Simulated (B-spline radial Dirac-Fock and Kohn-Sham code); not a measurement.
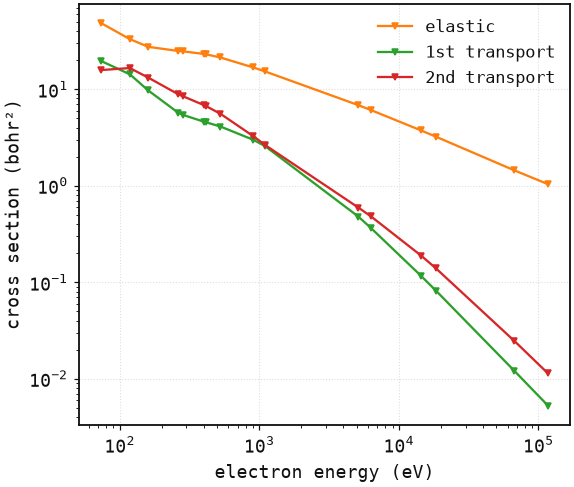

Integrated elastic and transport cross sections for electrons against energy. It refers to atomic Pa. Computed with a B-spline radial atomic code: Dirac partial waves in the static Dirac–Fock field with Furness–McCarthy exchange, no polarisation or absorption.

The elastic and first transport cross sections are 48.3 and 19.5 bohr² at 73.5 eV, 16.8 and 2.98 bohr² at 905 eV and 1.04 and 0.00526 bohr² at 117 keV. Their ratio goes from 2.5 through a lowest value of 2.3 at 118 eV and then grows to 200 as the scattering turns forward. The model is rough under about 200 eV.
